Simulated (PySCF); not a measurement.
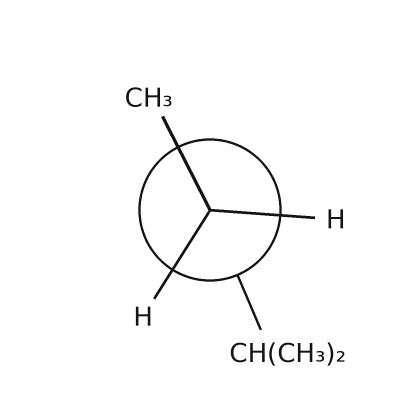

A Newman projection along the C–O bond, carbon in front; angles are drawn as computed, but eclipsed bonds slightly apart. The geometry was computed by an optimisation with PBE0-D3(BJ)/def2-SVP. No frequency run is at hand to confirm it as a minimum.

Q: Which molecule is it?

A: C5H12O, CCOC(C)C

Q: What is the torsion angle from the front CH3 to the back CH(CH3)2? The sign is positive where the front bond must turn clockwise to cover the back bond.

A: −176°, antiperiplanar (anti).

The PBE0-D3(BJ)/def2-SVP geometry optimisation behind this (18 atoms in its input) needed 1.7 min of wall time on one thread of Arm Neoverse N1, with a peak memory of 0.61 GiB. The host was shared with other jobs, which can slow a run.
